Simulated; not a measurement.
Ti5Si: single-point calculation

The run: single-point calculation of Ti5Si (12 atoms in the cell). Method and program: DFT PBE, scalar-relativistic, plane waves, PAW, no spin polarisation.

The structure was made by a generator, so it may or may not be a known phase. Figures and captions count atoms from 1; the log counts them from 0 in places.

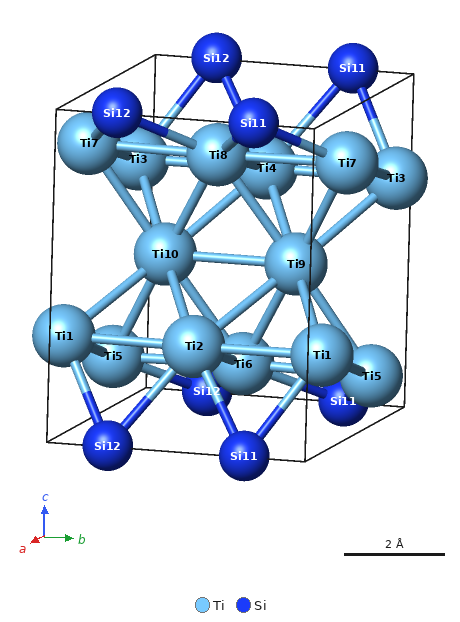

The structure (ball-and-stick view of the cell of the calculation, seen slightly off an axis; atoms are numbered from 1 in the order of the input).

### Input
```yaml
crystal:
  lattice:
    - [5.7645832768, 0.0, 0.0]
    - [0.0, 5.5366857876, 0.0]
    - [-0.5457976847, 0.0, 6.7338320794]
  atoms:
    - { symbol: Ti, position: [0.8563634537, 0.0, 0.296525926] }
    - { symbol: Ti, position: [0.8482311991, 0.5, 0.2921164063] }
    - { symbol: Ti, position: [0.1498030298, 0.0, 0.7118336204] }
    - { symbol: Ti, position: [0.1570382975, 0.5, 0.7148028778] }
    - { symbol: Ti, position: [0.3475618197, 0.0, 0.1508857756] }
    - { symbol: Ti, position: [0.3416832668, 0.5, 0.157363442] }
    - { symbol: Ti, position: [0.6561902612, 0.0, 0.8414189804] }
    - { symbol: Ti, position: [0.6561731832, 0.5, 0.8365315392] }
    - { symbol: Ti, position: [0.4953198866, 0.753047487, 0.4969014671] }
    - { symbol: Ti, position: [0.4953198866, 0.246952513, 0.4969014671] }
    - { symbol: Si, position: [0.9983583339, 0.764224845, 0.0034604736] }
    - { symbol: Si, position: [0.9983583339, 0.235775155, 0.0034604736] }
basis:
  ecutwfc: 420
kpoints:
  mp_grid: { grid: [4, 4, 4] }
hamiltonian:
  xc: pbe
scf:
  occupations: { method: gaussian, width: 0.1 }
  lower_state_search: "off"
output:
  forces: true
  stress: true
  eigenvalues: true
```

Run on 1 thread of AMD EPYC (Zen 5), 64 GiB of memory available, shared host.

Command:
```bash
dft run input.yaml --threads 1 --pin off --max-ram 2560MiB --backend cpu --events-out ev --progress --plain --runs-dir out
```

### The program's output
```
Engine: dft, x86_64-unknown-linux-gnu
Pseudopotentials: kind: paw
Pseudopotential: Ti, paw, valence charge 12, recommended cutoff 420 eV (normal), Ti.paw
Pseudopotential: Si, paw, valence charge 4, recommended cutoff 420 eV (normal), Si.paw
Functional definition: PBE
  parameter kappa = 0.804
  parameter beta = 0.06672455060314922
  exchange = pbe_x(kappa = kappa, mu = beta*pi^2/3)
  correlation = pbe_c(beta = beta)
Crystal: 12 atoms, lattice volume = 214.922 Å³
Basis set: ecut = 420 eV, 4215 PW (Γ), exchange–correlation on 80×80×96 points (8 copies of the dense FFT grid, shifted against one another)
Bands: 77, of which v1, the nominal top of the filled ones, is band 64 counted from 1 (63 counted from 0)
Symmetry: 2 space group operations
Space group: Pm (ITA 6), of the structure as read, at distance tolerance 6.0e-5 Å
k-points: 30 of 64 (time reversal used)
Non-local potential: Ti, projectors of the file, l = 0: 3, l = 1: 2, l = 2: 3, l = 3: 1
Non-local potential: Si, projectors of the file, l = 0: 2, l = 1: 2, l = 2: 2
PAW form: soft (Blöchl's): semilocal exchange-correlation on the pseudo side does not see the compensation charge
PAW one-centre angular grid: Ti, 590 points (default); XC on 64 Gauss nodes
PAW one-centre angular grid: Si, 110 points (default); XC on 64 Gauss nodes
Initial density: superposition of atomic densities (neutral atoms: chi_scale 0, normalization atom), corrected by the library's trained network
Initial wavefunctions: pseudopotential atomic-orbital guess
Functional: x = pbe(κ = 0.804, μ = 0.2195149727645171), c = pbe(β = 0.06672455060314922)
SCF iter   1: F=—  HF=-26267.195961 eV  |F-HF|=—  |Δ(HF+E_count)|=         —  Δρ=7.98e-3  dr2=2.55e-1  ethr=1.77e-3  ⟨swp⟩=7.2  Hψ=9791  notcnv=0
preconditioner: auto → Kerker (q_TF=auto, 2.503 Å⁻¹)  [metal: Δε(μ)=0.008 eV  Ē_g=3.059 eV  σ=0.100 eV  W_gap=0.05  n_scr=56 (ndim 8)  ℏωp=17.5 eV  f_vac=0.000  D(μ)=12.08/eV (n_scr^D=118)]
SCF iter   2: F=—  HF=-26267.180096 eV  |F-HF|=—  |Δ(HF+E_count)|=   1.59e-2  Δρ=3.57e-3  dr2=4.05e-2  ethr=1.99e-4  ⟨swp⟩=1.1  Hψ=2674  notcnv=0  defer=5
SCF iter   3: F=—  HF=-26267.178577 eV  |F-HF|=—  |Δ(HF+E_count)|=   1.52e-3  Δρ=9.52e-4  dr2=1.98e-3  ethr=3.17e-5  ⟨swp⟩=2.0  Hψ=2696  notcnv=0  defer=5
SCF iter   4: F=—  HF=-26267.178533 eV  |F-HF|=—  |Δ(HF+E_count)|=   4.47e-5  Δρ=2.61e-4  dr2=2.96e-4  ethr=1.54e-6  ⟨swp⟩=2.0  Hψ=2847  notcnv=0  defer=5
SCF iter   5: F=—  HF=-26267.178507 eV  |F-HF|=—  |Δ(HF+E_count)|=   2.60e-5  Δρ=5.87e-5  dr2=1.11e-5  ethr=2.31e-7  ⟨swp⟩=2.0  Hψ=2725  notcnv=0  defer=5
SCF iter   6: F=—  HF=-26267.178162 eV  |F-HF|=—  |Δ(HF+E_count)|=   3.44e-4  Δρ=2.12e-5  dr2=1.28e-6  ethr=8.71e-9  ⟨swp⟩=2.0  Hψ=2996  notcnv=0  defer=7
SCF iter   7: F=—  HF=-26267.178162 eV  |F-HF|=—  |Δ(HF+E_count)|=   1.58e-7  Δρ=6.09e-6  dr2=1.43e-7  ethr=1.00e-9  ⟨swp⟩=3.0  Hψ=4541  notcnv=0  defer=8
SCF iter   8: F=-26267.178162 eV  HF=-26267.178162 eV  |F-HF|=3.34e-9  |Δ(HF+E_count)|=   1.29e-8  Δρ=1.44e-6  dr2=5.66e-9  ethr=7.81e-11  ⟨swp⟩=11.6  Hψ=8856  notcnv=0
SCF 1 converged in 8 iterations: F = -26267.178162 eV  dr2 = 5.66e-9
  greatest PAW one-centre occupation: 0.999 electrons in one spin orbital (limit 2), on the Ti atom at site 9 (counted from 0), in its partial waves of l = 0
SCF converged after 8 iterations
Free energy (F): -26267.178162 eV
Harris-Foulkes:  -26267.178162 eV  (|F-HF|=3.34e-9)
Internal energy: -26267.116669 eV  (E = F + TS)
E sigma→0 (E₀):  -26267.147415 eV
Entropy (-TS):   -0.061493 eV (-5.124 meV/atom)
Fermi energy:    11.840726 eV
--- Per-component energies (eV) ---
  E_band       = -1695.092846
  E_kinetic    = 2809.343623
  E_local      = -9347.156869  (includes V_loc(G=0)·N_el)
  E_nonlocal   = 139.588348
  E_hartree    = 3867.538687
  E_xc         = -1085.310372
  E_vxc        = -1313.217326  (∫ρ·V_xc dr)
  E_paw        = -11504.678190  (= ΣΔE_a)
  E_vpaw       = -1718.733884  (= ΣTr[D̂ρ^β])
  E_aug_tail   = 0.001259  (compensation charges beyond the density's cutoff)
  E_ewald      = -11146.443155
  E_smearing   = -0.061493  (= −TS)
  E_closure    = -0.000000  (closes the sum)
  Σ components = -26267.178162   (vs F -26267.178162, Δ=0.00e0)
--- Forces (eV/Å), atoms counted from 1 ---
  atom   1  Ti    -0.13876534    -0.00000000     0.69892248
  atom   2  Ti     0.02653453    -0.00000000     0.27827066
  atom   3  Ti     0.13492191     0.00000000    -0.62466470
  atom   4  Ti    -0.12629362     0.00000000    -0.24972158
  atom   5  Ti     0.79115317    -0.00000000     0.50282278
  atom   6  Ti     0.25054101     0.00000000     0.03669490
  atom   7  Ti    -0.69661074     0.00000000    -0.52258941
  atom   8  Ti    -0.01911228    -0.00000000     0.00591637
  atom   9  Ti    -0.05464339    -0.14276081     0.04420609
  atom  10  Ti    -0.05464339     0.14276081     0.04420609
  atom  11  Si    -0.05654411    -0.60325127    -0.10702915
  atom  12  Si    -0.05654411     0.60325127    -0.10702915
  max |Σ_I F_I| component: 6.38e-6 eV/Å
--- Stress (GPa, compression-positive) ---
       -2.077959       0.000000      -2.314673
        0.000000       0.182702      -0.000000
       -2.314674      -0.000000       0.479709
  P = ⅓ Tr σ = -0.4718 GPa (-4.718 kbar)
--- Band table (eV; the first three rows and the last of 30) ---
  k-point 0: bands = ["-44.9752", "-44.9621", "-44.8856", "-44.8730", "-44.7644", "-44.7364", "-44.6445", "-44.6184", "-44.5257", "-44.4654", "-21.4575", "-21.4489", "-21.3417", "-21.3375", "-21.3270", "-21.2953", "-21.2833", "-21.2742", "-21.2519", "-21.2479", "-21.1998", "-21.1759", "-21.1421", "-21.1272", "-21.0792", "-20.9952", "-20.9515", "-20.9386", "-20.9168", "-20.9074", "-20.8950", "-20.8432", "-20.8269", "-20.7786", "-20.7677", "-20.7113", "-20.6796", "-20.6383", "-20.5878", "-20.5189", "2.0521", "5.5054", "6.8005", "7.5658", "7.6034", "8.0429", "9.1671", "9.4448", "9.5872", "9.7671", "9.9028", "10.1796", "10.4161", "10.5517", "10.6698", "10.9409", "11.0410", "11.1090", "11.1594", "11.1994", "11.2930", "11.3999", "11.5904", "11.8869", "12.1618", "12.2979", "12.3799", "12.4440", "12.5870", "12.6440", "12.7032", "12.7546", "12.9302", "13.0690", "13.2020", "13.2816", "13.3266"]
  k-point 1: bands = ["-44.9747", "-44.9625", "-44.8853", "-44.8733", "-44.7620", "-44.7393", "-44.6432", "-44.6203", "-44.5247", "-44.4654", "-21.4596", "-21.4474", "-21.3544", "-21.3370", "-21.3234", "-21.2947", "-21.2768", "-21.2578", "-21.2536", "-21.2386", "-21.2021", "-21.1906", "-21.1801", "-21.1041", "-21.0461", "-21.0015", "-20.9724", "-20.9467", "-20.9095", "-20.9070", "-20.8952", "-20.8593", "-20.7985", "-20.7788", "-20.7668", "-20.7072", "-20.6846", "-20.6396", "-20.5947", "-20.5179", "2.0820", "5.4998", "6.7772", "6.9157", "7.9898", "8.3951", "9.0629", "9.4423", "9.5609", "9.9224", "10.0864", "10.2945", "10.4282", "10.5185", "10.5816", "10.8525", "10.9327", "11.0763", "11.1874", "11.3070", "11.3612", "11.3976", "11.6977", "11.7846", "12.0566", "12.0763", "12.3108", "12.3437", "12.5821", "12.6254", "12.7149", "12.7235", "12.8241", "13.1130", "13.2211", "13.2495", "13.4414"]
  k-point 2: bands = ["-44.9742", "-44.9629", "-44.8850", "-44.8736", "-44.7588", "-44.7430", "-44.6418", "-44.6223", "-44.5237", "-44.4654", "-21.4615", "-21.4463", "-21.3595", "-21.3378", "-21.3145", "-21.3022", "-21.2766", "-21.2572", "-21.2393", "-21.2292", "-21.2133", "-21.2044", "-21.1855", "-21.0833", "-21.0337", "-21.0102", "-20.9955", "-20.9406", "-20.9089", "-20.9065", "-20.8955", "-20.8656", "-20.7821", "-20.7789", "-20.7660", "-20.6989", "-20.6940", "-20.6409", "-20.6017", "-20.5168", "2.1129", "5.4943", "6.5692", "6.8514", "7.9521", "8.8962", "8.9751", "9.3439", "9.4595", "10.1013", "10.3634", "10.3663", "10.3918", "10.5338", "10.7064", "10.8262", "10.8661", "10.8960", "11.0071", "11.0838", "11.4345", "11.6216", "11.7054", "11.8071", "11.9500", "12.1494", "12.2876", "12.3278", "12.5150", "12.5350", "12.5417", "12.7985", "12.9077", "12.9894", "13.0396", "13.3292", "13.4615"]
  k-point 29: bands = ["-44.9548", "-44.9441", "-44.9029", "-44.8911", "-44.7478", "-44.7279", "-44.6562", "-44.6389", "-44.4976", "-44.4911", "-21.3102", "-21.2717", "-21.2699", "-21.2530", "-21.2444", "-21.2314", "-21.2172", "-21.1952", "-21.1864", "-21.1818", "-21.1768", "-21.1522", "-21.1497", "-21.1241", "-21.0803", "-21.0521", "-21.0417", "-21.0186", "-20.9770", "-20.9692", "-20.9688", "-20.9660", "-20.9236", "-20.8721", "-20.7579", "-20.7577", "-20.7367", "-20.7154", "-20.5999", "-20.5953", "2.9660", "3.5801", "7.9576", "8.1634", "8.2161", "8.4328", "9.1909", "9.2002", "9.5798", "9.9327", "10.5135", "10.5392", "10.7288", "10.7447", "10.9614", "10.9979", "11.0634", "11.2101", "11.2774", "11.2835", "11.5519", "11.5695", "11.7519", "11.8114", "11.9836", "11.9893", "12.1657", "12.2183", "12.4179", "12.5730", "12.5845", "12.6553", "12.8227", "12.8476", "12.8513", "12.8958", "13.1257"]
```

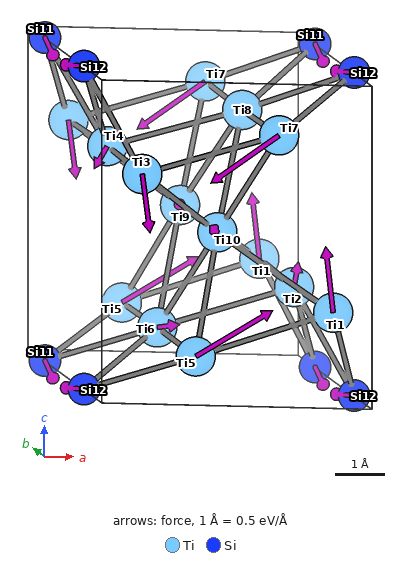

Forces on the atoms as pink arrows (ball-and-stick view of the cell of the calculation, seen slightly off an axis; atoms are numbered from 1 in the order of the input); the smallest are left out. The largest act on Ti5 (0.94 eV/Å); Ti7 (0.87 eV/Å); Ti1 (0.71 eV/Å); Ti3 (0.64 eV/Å), among others. The geometry is not a stationary point of this energy.

### Summary

| quantity | value |
| --- | --- |
| outcome | converged |
| space group (tolerance 0.01 Å) | Pm (6) |
| electrons treated | 128 |
| free energy | −26267.1782 eV |
| Fermi energy | 11.841 eV |
| gap on the k-point mesh | none (metallic) |
| pressure | −0.47 GPa |
| largest force (length of the vector) | 0.937 eV/Å |
| wall time | 15 s |
| peak memory | 0.68 GiB |
